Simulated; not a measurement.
**1T-CdBr2 monolayer in a perpendicular field**

Aim: how the 1T-CdBr2 monolayer screens a field along its normal, and what the field does to its bands. A positive field points along +c.

Program: an electronic-structure code. Level of theory: plane-wave DFT, PBE-D3(BJ), built-in PAW. Results are calculated unless marked as measured.

## Step 1: Starting point

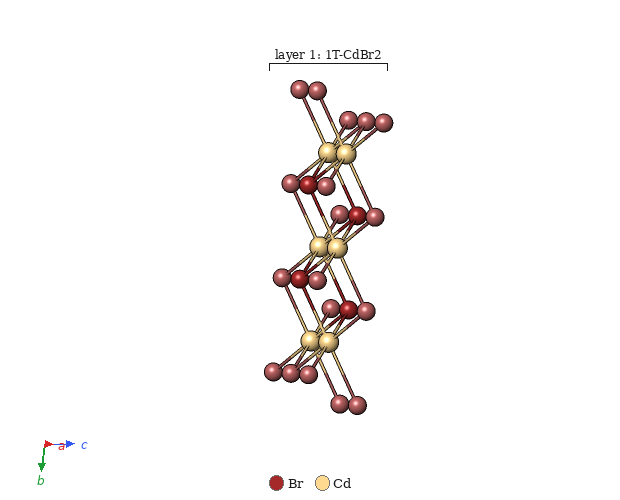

The starting structure, seen from the side, with the c axis across the page (bromine red, cadmium orange). 1×2×1 cells are drawn. Some periodic images of atoms are drawn too.

The cell holds 3 atoms: 2 Br and 1 Cd. Cell: a = 4.070 Å, b = 4.070 Å, c = 35.369 Å, α = 90.0°, β = 90.0°, γ = 120.0°. Vacuum lies along c.

## Step 2: Relaxation

The starting cell is a guess, so the in-plane lattice and the atoms are relaxed first, with the slab cut off from its images along the normal.

Input file input.yaml:

```yaml
crystal:
  lattice:
    - [4.07, 0.0, 0.0]
    - [-2.035, 3.5247233934, 0.0]
    - [0.0, 0.0, 35.3689727222]
  atoms:
    - { symbol: Br, position: [0.6666666667, 0.3333333333, 0.4693379175] }
    - { symbol: Cd, position: [0.0, 0.0, 0.5] }
    - { symbol: Br, position: [0.3333333333, 0.6666666667, 0.5306620825] }
  periodic: [true, true, false]
kpoints:
  mp_grid: { grid: [12, 12, 1] }
hamiltonian:
  xc: pbe
  dispersion: d3bj
scf:
  occupations: { method: fermi_dirac, width: 0.05 }
  convergence: { dr2_threshold: 1.0e-09 }
relax:
  f_tol: 0.004
  max_steps: 90
  cell: {}
output:
  write_potential: true
  write_density: true
  volumetric_format: npy
```

Command:

```bash
$ dft run input.yaml --threads 2 --pin off --max-ram 3072MiB --backend cpu --events-out ev --progress --plain --runs-dir out
```

Numbers of over 12 decimals in the logs are rounded to 6 here.

The log of the run:

```text
Warning: relax.cell: scf.convergence.dr2_threshold = 1e-9 eV is looser than the 2.02587861341e-10 eV advised for a relaxation that steers and ends on the stress (1e-10 eV for each atom of the cell: 3, times the square of relax.cell.stress_2d_tol = 0.05 N/m over 12.2 Å (the atoms' height at the walk's start and 5 Å past either face), 4.109e-2 GPa, over a crystal's default 0.05). What an SCF threshold leaves in a stress goes as its square root, and in the free energy as the threshold itself, and one threshold admits the most on a small cell: [figures from the program's tests cut] Set scf.convergence.dr2_threshold to 2.02587861341e-10 eV or tighter. [rest of the remark cut]
Engine: dft, x86_64-unknown-linux-gnu
Pseudopotentials: kind: paw
Pseudopotential: Br, paw, valence charge 7, recommended cutoff 420 eV (normal), Br.paw
Pseudopotential: Cd, paw, valence charge 20, recommended cutoff 420 eV (normal), Cd.paw
Functional definition: PBE
  parameter kappa = 0.804
  parameter beta = 0.066725
  exchange = pbe_x(kappa = kappa, mu = beta*pi^2/3)
  correlation = pbe_c(beta = beta)
Crystal: 3 atoms, lattice volume = 507.390 Å³
Basis set: ecut = 420 eV, 9875 PW (Γ), exchange–correlation on 60×60×480 points (8 copies of the dense FFT grid, shifted against one another)
Bands: 21, of which v1, the nominal top of the filled ones, is band 17 counted from 1 (16 counted from 0)
Symmetry: 12 space group operations
Space group: P-3m1 (ITA 164), of the structure as read, at distance tolerance 8.0e-5 Å
k-points: 19 of 144
Non-local potential: Br, projectors of the file, l = 0: 2, l = 1: 2, l = 2: 2
Non-local potential: Cd, projectors of the file, l = 0: 3, l = 1: 2, l = 2: 2, l = 3: 1
PAW form: soft (Blöchl's): semilocal exchange-correlation on the pseudo side does not see the compensation charge
PAW one-centre angular grid: Br, 110 points (default); XC on 64 Gauss nodes
PAW one-centre angular grid: Cd, 590 points (default); XC on 64 Gauss nodes
Initial density: superposition of atomic densities (neutral atoms: chi_scale 0, normalization atom), corrected by the library's trained network
Initial wavefunctions: pseudopotential atomic-orbital guess
Functional: x = pbe(κ = 0.804, μ = 0.219515), c = pbe(β = 0.066725)
SCF iter   1: F=—  HF=-13822.673080 eV  |F-HF|=—  |Δ(HF+E_count)|=         —  Δρ=3.73e-4  dr2=3.84e-4  ethr=1.77e-3  ⟨swp⟩=16.7  Hψ=3582  notcnv=0
preconditioner: auto → Resta (q_TF=auto, 1.739 Å⁻¹)  ε∞=1.5  [insulator: Δε(μ)=3.313 eV  Ē_g=12.418 eV  σ=0.050 eV  W_gap=1.00  n_scr=18 (ndim 8)  ℏωp=8.4 eV  f_vac=0.828  D(μ)=0.00/eV (n_scr^D=0)  ε∞_Penn≈1.5  vacuum switching on, ρ_ref=1.1e-2 e/Å³]
SCF iter   2: F=—  HF=-13822.676093 eV  |F-HF|=—  |Δ(HF+E_count)|=   3.01e-3  Δρ=2.77e-4  dr2=2.62e-4  ethr=1.13e-6  ⟨swp⟩=5.2  Hψ=1793  notcnv=0
SCF iter   3: F=—  HF=-13822.676358 eV  |F-HF|=—  |Δ(HF+E_count)|=   2.66e-4  Δρ=1.07e-4  dr2=3.66e-5  ethr=7.70e-7  ⟨swp⟩=2.8  Hψ=812  notcnv=0
SCF iter   4: F=—  HF=-13822.676395 eV  |F-HF|=—  |Δ(HF+E_count)|=   3.66e-5  Δρ=2.15e-5  dr2=2.11e-6  ethr=1.08e-7  ⟨swp⟩=2.9  Hψ=1015  notcnv=0
SCF iter   5: F=—  HF=-13822.676444 eV  |F-HF|=—  |Δ(HF+E_count)|=   4.88e-5  Δρ=1.42e-5  dr2=7.06e-7  ethr=6.19e-9  ⟨swp⟩=3.3  Hψ=891  notcnv=0
SCF iter   6: F=—  HF=-13822.676444 eV  |F-HF|=—  |Δ(HF+E_count)|=   1.16e-7  Δρ=6.03e-6  dr2=1.43e-7  ethr=2.08e-9  ⟨swp⟩=3.2  Hψ=825  notcnv=0
SCF iter   7: F=—  HF=-13822.676444 eV  |F-HF|=—  |Δ(HF+E_count)|=   1.56e-8  Δρ=1.23e-6  dr2=6.94e-9  ethr=4.20e-10  ⟨swp⟩=3.1  Hψ=867  notcnv=0
SCF iter   8: F=-13822.676444 eV  HF=-13822.676444 eV  |F-HF|=6.18e-10  |Δ(HF+E_count)|=   1.50e-9  Δρ=3.36e-7  dr2=4.57e-10  ethr=2.94e-12  ⟨swp⟩=10.1  Hψ=3635  notcnv=0
SCF 1 converged in 8 iterations: F = -13822.676444 eV  dr2 = 4.57e-10
  greatest PAW one-centre occupation: 1.000 electrons in one spin orbital (limit 2), on the Cd atom at site 1 (counted from 0), in its partial waves of l = 0
relax step   1: F+E_penalty+E_count = -13822.67644365 eV  Δ(F+E_penalty+E_count) = +0.000e0 eV  max|allowed force component| = 3.240e0 eV/Å  Δτ_max = 0.0000 Å  P = +9.250 N/m  Ω = 507.390 Å³  fix = [c, alpha, beta]  reactions: c +0.000 N/m  (8 SCF iters, accepted)
Crystal: 3 atoms, lattice volume = 514.317 Å³
Basis set: ecut = 420 eV, 9959 PW (Γ), exchange–correlation on 60×60×480 points (8 copies of the dense FFT grid, shifted against one another)
Initial density: handed on by an earlier stage of this run
Initial wavefunctions: those handed on with the density
iter 1 solved again at ethr=6.86e-5 eV; its pass at ethr=3.10e-3 eV (dr2=2.33e-2 eV) is discarded
SCF iter   1: F=—  HF=-13823.677100 eV  |F-HF|=—  |Δ(HF+E_count)|=         —  Δρ=2.19e-3  dr2=2.21e-2  ethr=6.86e-5  ⟨swp⟩=3.1  Hψ=3362  notcnv=0
preconditioner: auto → Resta (q_TF=auto, 1.735 Å⁻¹)  ε∞=1.5  [insulator: Δε(μ)=3.402 eV  Ē_g=12.069 eV  σ=0.050 eV  W_gap=1.00  n_scr=18 (ndim 8)  ℏωp=8.3 eV  f_vac=0.819  D(μ)=0.00/eV (n_scr^D=0)  ε∞_Penn≈1.5  vacuum switching on, ρ_ref=1.1e-2 e/Å³]
SCF iter   2: F=—  HF=-13823.672366 eV  |F-HF|=—  |Δ(HF+E_count)|=   4.73e-3  Δρ=1.05e-3  dr2=2.97e-3  ethr=6.50e-5  ⟨swp⟩=2.2  Hψ=582  notcnv=0
SCF iter   3: F=—  HF=-13823.672469 eV  |F-HF|=—  |Δ(HF+E_count)|=   1.02e-4  Δρ=3.17e-4  dr2=3.57e-4  ethr=8.75e-6  ⟨swp⟩=2.2  Hψ=647  notcnv=0
SCF iter   4: F=—  HF=-13823.672496 eV  |F-HF|=—  |Δ(HF+E_count)|=   2.69e-5  Δρ=1.14e-4  dr2=6.80e-5  ethr=1.05e-6  ⟨swp⟩=3.4  Hψ=843  notcnv=0
SCF iter   5: F=—  HF=-13823.672473 eV  |F-HF|=—  |Δ(HF+E_count)|=   2.29e-5  Δρ=2.20e-5  dr2=1.56e-6  ethr=2.00e-7  ⟨swp⟩=2.5  Hψ=680  notcnv=0
SCF iter   6: F=—  HF=-13823.672521 eV  |F-HF|=—  |Δ(HF+E_count)|=   4.80e-5  Δρ=4.58e-6  dr2=1.03e-7  ethr=4.60e-9  ⟨swp⟩=3.2  Hψ=858  notcnv=0
SCF iter   7: F=—  HF=-13823.672521 eV  |F-HF|=—  |Δ(HF+E_count)|=   4.49e-8  Δρ=2.16e-6  dr2=3.16e-8  ethr=3.04e-10  ⟨swp⟩=3.1  Hψ=841  notcnv=0
SCF iter   8: F=—  HF=-13823.672521 eV  |F-HF|=—  |Δ(HF+E_count)|=   9.66e-9  Δρ=7.16e-7  dr2=3.93e-9  ethr=9.30e-11  ⟨swp⟩=2.3  Hψ=673  notcnv=0
SCF iter   9: F=-13823.672521 eV  HF=-13823.672521 eV  |F-HF|=6.84e-10  |Δ(HF+E_count)|=   1.37e-9  Δρ=1.17e-7  dr2=1.45e-10  ethr=2.94e-12  ⟨swp⟩=11.8  Hψ=3162  notcnv=0
SCF 2 converged in 9 iterations: F = -13823.672521 eV  dr2 = 1.45e-10
relax step   2: F+E_penalty+E_count = -13823.67252064 eV  Δ(F+E_penalty+E_count) = -9.961e-1 eV  max|allowed force component| = 1.555e0 eV/Å  Δτ_max = 0.1950 Å  P = +3.182 N/m  Ω = 514.317 Å³  energy of the carried Pulay correction = -2.325e-4 eV  fix = [c, alpha, beta]  reactions: c +0.000 N/m  (9 SCF iters, accepted)
[...]
SCF iter   3: F=—  HF=-13824.031185 eV  |F-HF|=—  |Δ(HF+E_count)|=   3.90e-4  Δρ=3.43e-4  dr2=6.82e-4  ethr=1.06e-5  ⟨swp⟩=2.7  Hψ=697  notcnv=0
SCF iter   4: F=—  HF=-13824.031135 eV  |F-HF|=—  |Δ(HF+E_count)|=   4.98e-5  Δρ=7.96e-5  dr2=2.59e-5  ethr=2.01e-6  ⟨swp⟩=3.2  Hψ=749  notcnv=0
SCF iter   5: F=—  HF=-13824.031157 eV  |F-HF|=—  |Δ(HF+E_count)|=   2.27e-5  Δρ=2.82e-5  dr2=2.66e-6  ethr=7.61e-8  ⟨swp⟩=3.1  Hψ=822  notcnv=0
SCF iter   6: F=—  HF=-13824.031193 eV  |F-HF|=—  |Δ(HF+E_count)|=   3.58e-5  Δρ=4.20e-6  dr2=5.87e-8  ethr=7.81e-9  ⟨swp⟩=3.3  Hψ=896  notcnv=0
SCF iter   7: F=—  HF=-13824.031193 eV  |F-HF|=—  |Δ(HF+E_count)|=   5.95e-8  Δρ=1.10e-6  dr2=4.65e-9  ethr=1.73e-10  ⟨swp⟩=3.2  Hψ=895  notcnv=0
SCF iter   8: F=-13824.031193 eV  HF=-13824.031193 eV  |F-HF|=9.95e-10  |Δ(HF+E_count)|=   6.38e-9  Δρ=1.30e-7  dr2=7.61e-11  ethr=2.94e-12  ⟨swp⟩=11.5  Hψ=3014  notcnv=0
SCF 3 converged in 8 iterations: F = -13824.031193 eV  dr2 = 7.61e-11
relax step   3: F+E_penalty+E_count = -13824.03119322 eV  Δ(F+E_penalty+E_count) = -3.587e-1 eV  max|allowed force component| = 4.018e-1 eV/Å  Δτ_max = 0.1966 Å  P = +0.264 N/m  Ω = 507.493 Å³  energy of the carried Pulay correction = -3.479e-6 eV  fix = [c, alpha, beta]  reactions: c +0.000 N/m  (8 SCF iters, accepted)
[...]
relax step   4: F+E_penalty+E_count = -13824.06944846 eV  Δ(F+E_penalty+E_count) = -3.826e-2 eV  max|allowed force component| = 1.886e-2 eV/Å  Δτ_max = 0.0900 Å  P = -0.279 N/m  Ω = 497.360 Å³  energy of the carried Pulay correction = +3.462e-4 eV  fix = [c, alpha, beta]  reactions: c -0.000 N/m  (8 SCF iters, accepted)
[...]
relax step   5: F+E_penalty+E_count = -13824.07144843 eV  Δ(F+E_penalty+E_count) = -2.000e-3 eV  max|allowed force component| = 2.270e-2 eV/Å  Δτ_max = 0.0164 Å  P = -0.213 N/m  Ω = 492.971 Å³  energy of the carried Pulay correction = +5.014e-4 eV  fix = [c, alpha, beta]  reactions: c -0.000 N/m  (7 SCF iters, accepted)
[...]
relax step   6: F+E_penalty+E_count = -13824.07224284 eV  Δ(F+E_penalty+E_count) = -7.944e-4 eV  max|allowed force component| = 1.219e-2 eV/Å  Δτ_max = 0.0004 Å  P = -0.004 N/m  Ω = 489.472 Å³  energy of the carried Pulay correction = +6.267e-4 eV  fix = [c, alpha, beta]  reactions: c -0.000 N/m  (6 SCF iters, accepted)
[...]
relax step   7: F+E_penalty+E_count = -13824.07231639 eV  Δ(F+E_penalty+E_count) = -7.355e-5 eV  max|allowed force component| = 1.370e-4 eV/Å  Δτ_max = 0.0036 Å  P = -0.005 N/m  Ω = 488.803 Å³  energy of the carried Pulay correction = +6.509e-4 eV  fix = [c, alpha, beta]  reactions: c -0.000 N/m  (6 SCF iters, accepted)
Basis set: ecut = 420 eV, 9623 PW (Γ), exchange–correlation on 54×54×480 points (8 copies of the dense FFT grid, shifted against one another)
Initial wavefunctions: pseudopotential atomic-orbital guess (no wavefunctions were taken with the density)
iter 1 solved again at ethr=1.22e-6 eV; its pass at ethr=3.10e-3 eV (dr2=4.15e-4 eV) is discarded
SCF iter   1: F=—  HF=-13824.071662 eV  |F-HF|=—  |Δ(HF+E_count)|=         —  Δρ=2.79e-5  dr2=6.28e-7  ethr=1.22e-6  ⟨swp⟩=5.0  Hψ=5281  notcnv=0
eigensolver tolerance schedule: the retry pair's looser diagonalisation over-reported the residual by 660.51 of it (diagonalisation noise at 0.35 of the residual, at the tolerance the schedule requests for it); recorded, not acted on — ethr = c·dr2/N_el stays at c = 1.0e-1
preconditioner: auto → Resta (q_TF=auto, 1.750 Å⁻¹)  ε∞=1.5  [insulator: Δε(μ)=3.295 eV  Ē_g=11.780 eV  σ=0.050 eV  W_gap=1.00  n_scr=18 (ndim 8)  ℏωp=8.6 eV  f_vac=0.803  D(μ)=0.00/eV (n_scr^D=0)  ε∞_Penn≈1.5  vacuum switching on, ρ_ref=1.0e-2 e/Å³]
SCF iter   2: F=—  HF=-13824.071719 eV  |F-HF|=—  |Δ(HF+E_count)|=   5.64e-5  Δρ=1.25e-5  dr2=1.57e-7  ethr=1.85e-9  ⟨swp⟩=3.6  Hψ=1062  notcnv=0
SCF iter   3: F=—  HF=-13824.071719 eV  |F-HF|=—  |Δ(HF+E_count)|=   1.83e-7  Δρ=3.94e-6  dr2=1.86e-8  ethr=4.63e-10  ⟨swp⟩=2.9  Hψ=703  notcnv=0
SCF iter   4: F=—  HF=-13824.071719 eV  |F-HF|=—  |Δ(HF+E_count)|=   1.21e-8  Δρ=5.39e-7  dr2=1.22e-9  ethr=5.48e-11  ⟨swp⟩=2.5  Hψ=797  notcnv=0
SCF iter   5: F=-13824.071719 eV  HF=-13824.071719 eV  |F-HF|=4.40e-10  |Δ(HF+E_count)|=  7.11e-10  Δρ=2.09e-7  dr2=6.52e-11  ethr=2.94e-12  ⟨swp⟩=17.5  Hψ=3451  notcnv=0
SCF 8 converged in 5 iterations: F = -13824.071719 eV  dr2 = 6.52e-11
relax step   8: F+E_penalty+E_count = -13824.07171879 eV  Δ(F+E_penalty+E_count) = +5.976e-4 eV  max|allowed force component| = 1.806e-4 eV/Å  Δτ_max = 0.0000 Å  P = -0.007 N/m  Ω = 488.803 Å³  fix = [c, alpha, beta]  reactions: c -0.000 N/m  stress off target by 6.89e-3 N/m on what of the cell is left free  SCF on the basis re-selected at this cell (its energy is not comparable with the rows above)  (5 SCF iters)
basis re-selected at this cell: Δ(F+E_penalty+E_count) = +5.976e-4 eV, ΔP = -0.001 N/m vs the last step (what re-selecting the basis moved, of the pressure what is left beyond the Pulay correction that the steps carried, after the strain that the cell walked since its last selection, with what the two solves' SCF thresholds leave and, on support functions, any second-order correction that the steps lacked; it is no measure of the basis error at this ecutwfc). The dense FFT grid was sized anew with the basis: this SCF ran on 27×27×240 points, the steps before it on 30×30×240, so part of this shift can come from that change (see relax.cell in the input reference). [rest of the remark cut]
SCF converged after 5 iterations
Free energy (F): -13824.071719 eV
Harris-Foulkes:  -13824.071719 eV  (|F-HF|=4.40e-10)
Internal energy: -13824.071719 eV  (E = F + TS)
E sigma→0 (E₀):  -13824.071719 eV
Fermi energy:    -5.491060 eV
--- Per-component energies (eV) ---
  E_band       = -953.146725
  E_kinetic    = 770.472316
  E_local      = -61263.579312  (includes V_loc(G=0)·N_el)
  E_nonlocal   = 175.642935
  E_hartree    = 30178.594541
  E_xc         = -704.238297
  E_vxc        = -426.819483  (∫ρ·V_xc dr)
  E_paw        = -8578.337615  (= ΣΔE_a)
  E_vpaw       = -566.051542  (= ΣTr[D̂ρ^β])
  E_aug_tail   = 0.000014  (compensation charges beyond the density's cutoff)
  E_ewald      = 25597.988105
  E_disp       = -0.614404  (pairwise vdW)
  E_smearing   = -0.000000  (= −TS)
  E_closure    = 0.000000  (closes the sum)
  Σ components = -13824.071719   (vs F -13824.071719, Δ=0.00e0)
--- Forces (eV/Å), atoms counted from 1 ---
  atom   1  Br     0.00000000    -0.00000000    -0.00018060
  atom   2  Cd     0.00000000     0.00000000     0.00000000
  atom   3  Br     0.00000000     0.00000000     0.00018060
  max |Σ_I F_I| component: 3.70e-17 eV/Å
--- 2D stress c σ (N/m, compression-positive) ---
       -0.006894       0.000000      -0.000000
        0.000000      -0.006894      -0.000000
       -0.000000      -0.000000      -0.000000
  P = ½ c Tr σ = -0.0069 N/m
--- Band table (eV; the first three rows and the last of 19) ---
  k-point 0: bands = [... 13 lower, -7.6034, -7.6034, -7.2059, -7.2059, -3.9104, -1.8213 (-1.8213°), -0.3271, -0.2453]
  k-point 1: bands = [... 13 lower, -7.8204, -7.6717, -7.3881, -7.2129, -3.6964, -1.5474 (-1.5474°), -0.2538, -0.2377]
  k-point 2: bands = [... 13 lower, -7.8865, -7.8483, -7.7708, -7.2361, -3.2660, -1.0270 (-1.0270°), -0.2689, -0.0336]
  k-point 18: bands = [... 13 lower, -9.3202, -9.0245, -7.6489, -7.6489, -2.8410, 0.2166, 0.2166, 1.9081]
  ° read free of the cell's end (the report's vacuum.weakly_bound_levels)
--- Relaxed structure (7 steps of the walk, 7 accepted, 1 SCFs on fresh bases) ---
  F+E_penalty+E_count = -13824.07171879 eV   max|allowed force component| = 1.806e-4 eV/Å   (the final SCF, on the basis selected at the relaxed cell)
  cell:  # Å, volume = 488.8027 Å³
    - [3.994756, 0, 0]
    - [-1.997378, 3.459560, 0]
    - [0, 0, 35.3689727222]
  atoms:
    - { symbol: Br, position: [0.666667, 0.333333, 0.455145] }
    - { symbol: Cd, position: [0, 0, 0.5] }
    - { symbol: Br, position: [0.333333, 0.666667, 0.544855] }
```

It took 26 s on 2 threads of Intel Xeon 6975P-C (Granite Rapids), shared host; peak memory 0.78 GiB.

Relaxation path:

```csv
step,energy less that of the first step (eV),largest force component (eV/Å),volume (Å³)
1,0.0000,3.2402,507.39
2,-0.9961,1.5551,514.32
3,-1.3547,0.4018,507.49
4,-1.3930,0.0189,497.36
5,-1.3950,0.0227,492.97
6,-1.3958,0.0122,489.47
7,-1.3959,0.0001,488.80
8*,-1.3953,0.0002,488.80
```

Relaxation steps marked * repeat the geometry before them on a plane-wave basis chosen anew for their cell, so energy and pressure can jump there.

The run keeps the 12 symmetry operations that it works with, so distortions that break them were not tested.

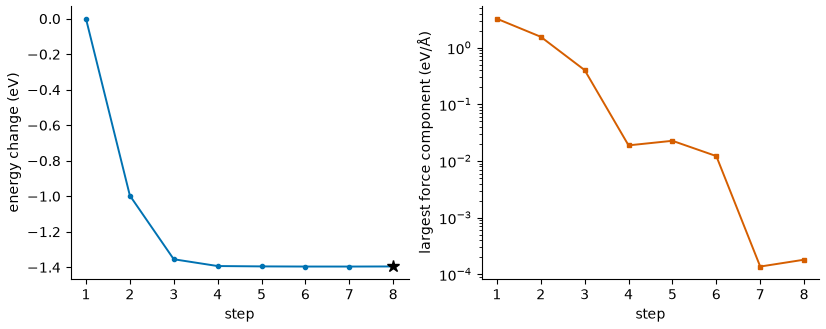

Energy and largest force along the relaxation. Stars mark steps on a basis chosen anew.

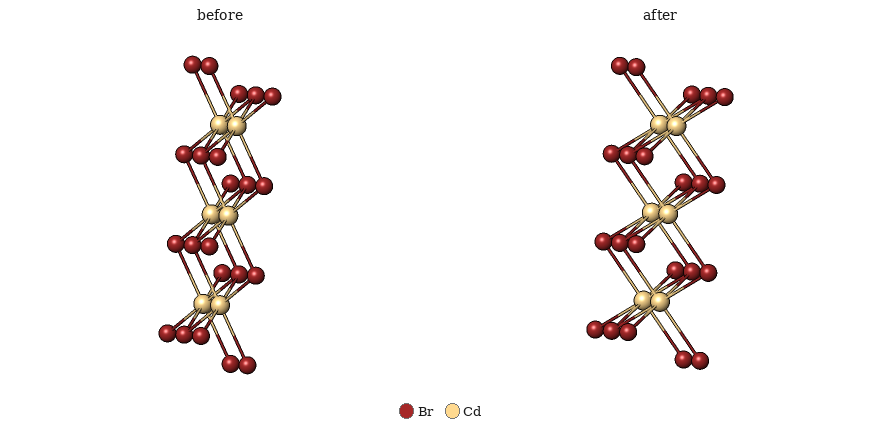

The structure before and after the relaxation, drawn at the same scale.

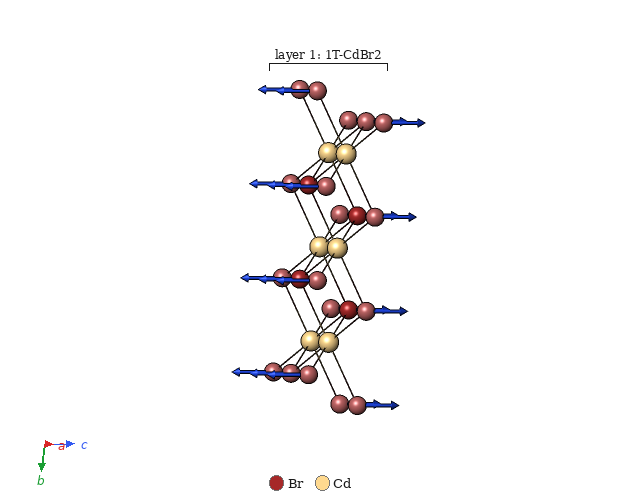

Displacements in the relaxation, exaggerated, measured against the changing cell; the longest in the cell stands for 0.50 Å. 1×2×1 cells are drawn. Some periodic images of atoms are drawn too.

```csv
cell as run,before,after,change
a (Å),4.070,3.995,-1.8 %
b (Å),4.070,3.995,-1.8 %
```

The atoms that moved most (Å, along periodic axes as changes of fractional coordinates times the final cell, across vacuum about the mean position):

```csv
atom,dx,dy,dz,length
Br1,0.000,0.000,-0.502,0.502
Br3,0.000,0.000,0.502,0.502
```

Final coordinates:

```xyz
3
Lattice="3.9948 0.0000 0.0000 -1.9974 3.4596 0.0000 0.0000 0.0000 35.3690" Properties=species:S:1:pos:R:3
Br    1.9974    1.1532   16.0980
Cd    0.0000    0.0000   17.6845
Br    0.0000    2.3064   19.2710
```

This step gave:

- gap on the k-mesh: 3.295 eV

The lattice constant a goes from 4.070 to 3.995 Å.

[end of part 1 of 2]

[Logs are printed without paths, hosts, clocks, repeated set-up lines and the standing remarks that a program may print on its own settings, such as how far it seeks lower states.]

[Hosts, paths, dates, database ids (printed as entryN), source tags and the programs' standing remarks are cut or masked in the printed files.]

[Maps of the electrostatic potential energy from the program leave out the sawtooth potential of an applied field or a dipole correction, so their vacuum need not be flat; planar profiles and work functions include it.]
